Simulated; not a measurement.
The input:

```
crystal:
  lattice:
    - [3.791209, -0.001654, 0.006039]
    - [-0.001551, 3.546437, 0.004881]
    - [0.032106, 0.027657, 20.134145]
  atoms:
    - { symbol: B, position: [0.683253, 0.161291, 0.109648] }
    - { symbol: B, position: [0.688848, 0.628552, 0.063443] }
    - { symbol: Lu, position: [0.182503, 0.179285, 0.020073] }
    - { symbol: "Y", position: [0.130254, 0.513909, 0.207959] }
    - { symbol: "Y", position: [0.163903, 0.480786, 0.408102] }
    - { symbol: "Y", position: [0.156329, 0.487894, 0.61371] }
    - { symbol: "Y", position: [0.114081, 0.513183, 0.826646] }
    - { symbol: Cl, position: [0.630661, 0.012625, 0.310593] }
    - { symbol: Cl, position: [0.644154, 0.004493, 0.515443] }
    - { symbol: Cl, position: [0.660101, 0.001967, 0.718219] }
    - { symbol: Cl, position: [0.678667, 0.004852, 0.926784] }
kpoints:
  mp_grid: { grid: [5, 5, 1], shift: [0.5, 0.0, 0.0] }
magnetization:
  spin_polarized: false
scf:
  occupations: { method: fermi_dirac }
  lower_state_search: "off"
  max_iter: 200
hamiltonian:
  pseudopotentials: { kind: paw }
  xc: { exchange: rpbe, correlation: lda }
basis:
  ecutwfc: 420
  fft_grid_basis: typed
output:
  forces: true
  stress: true
  eigenvalues: true
  bader: true
  populations: true
  elf: true
  write_potential: true
  volumetric_format: npy
  dos:
    e_range: [-12, 8]
    de: 0.05
    projected: { site_lists: { B: [B], Cl: [Cl], Lu: [Lu], "Y": ["Y"] } }
    method: { smearing: { sigma: 0.1, scheme: gaussian } }
checkpoint:
  read: saved_state
```

What Bader charges does it give?

The Bader charges are Lu +1.62 e, Y from +0.92 to +1.29 e, Cl from −0.99 to −0.93 e and B from −1.08 to −0.90 e. Summed over the cell, Y gives up most (4.2 e) and Cl takes most (3.8 e). The charges of the Y atoms differ by up to 0.37 e, so they sit on unlike sites. Cl has the largest basins, 28.6 Å³ on average, and Lu the smallest, 16.5 Å³.

The atoms aren't at rest in this cell (largest force 2.6 eV/Å), so the relaxed material can differ. Spin-orbit coupling is left out, which matters for Lu.

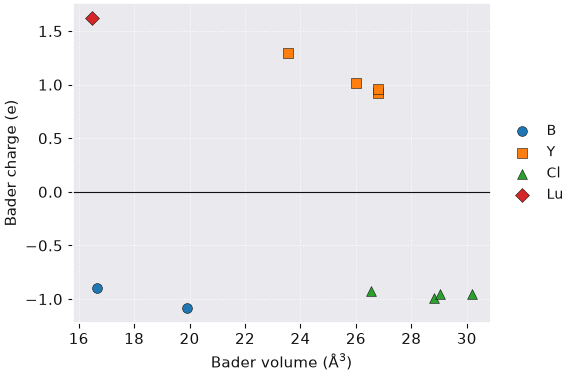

Bader charges of the atoms (positive: electrons lost), against the volumes of their basins.

Cost: the run behind this (11 atoms in its input) took 1.9 min of wall time on one thread (processor not recorded). The program was a development build.
